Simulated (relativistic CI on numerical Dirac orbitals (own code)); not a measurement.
## Relativistic CI calculation, with input and output: Nb³⁺

- system: Nb³⁺.
- method: Dirac-Coulomb-Breit CI, KLI orbitals optimised for each configuration, model QED (radiative potential, 1s self-energy scaled to tabulated hydrogen-like ionisation energies), valence Slater integrals scaled by 0.65, one configuration in a parametric crystal field (relativistic CI on numerical Dirac orbitals, in-house)

### Input
```
atom Nb  Z=41  charge=3  electrons=38
nucleus A=93  rms_radius_fm=4.3240
hamiltonian dirac-coulomb  breit=on  qed=on  c_scale=1
orbitals kli  potential=per-configuration
slater_scale 0.65
correlation none
mixing on
configurations
  [Kr] 4d2
end
crystal_field Oh 10Dq=49050
```

Hardware: 1 CPU thread, shared host.

The program writes its results to a structured record and prints no log; tables and figures of this report are taken from that record.

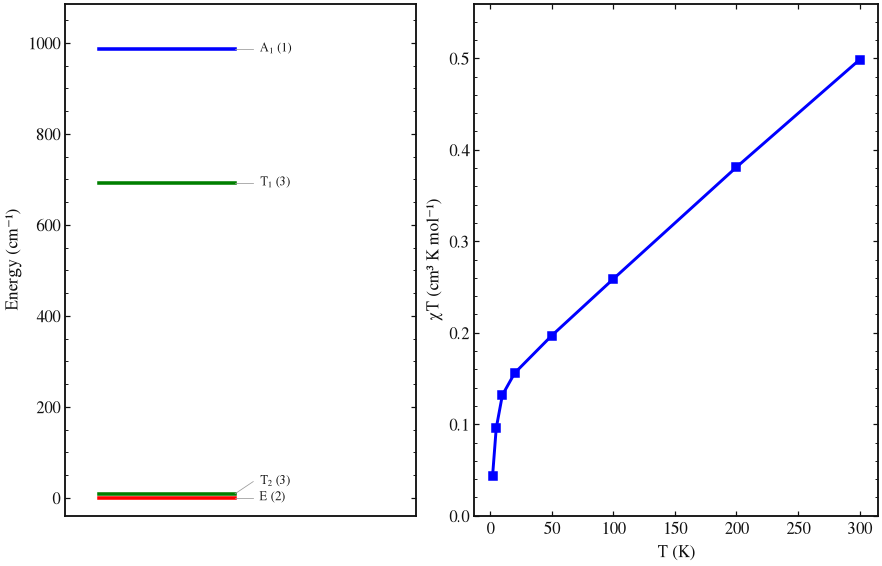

**Figure 1.** Nb³⁺ (4d²) in a field of Oh symmetry with 10Dq = 49,050 cm⁻¹. Labels give the double-group representation and, in brackets, the degeneracy; the lowest 4 of 20 levels are drawn. One open-shell configuration in a parametric field without covalency; powder susceptibility by Van Vleck's formula. The ground level is E, a doublet, with total spin S = 1.00 (from expectation values). The next level lies at 9.0 cm⁻¹ (T₂). The field lowers the ground state by 37,000 cm⁻¹ against the free ion. χT is 0.0429 cm³ K mol⁻¹ at 2 K, 0.197 at 50 K and 0.498 at 300 K, an effective moment of 2.00 μB at room temperature.

### Results in brief

```
       quantity      value
        outcome  converged
levels computed         20
```
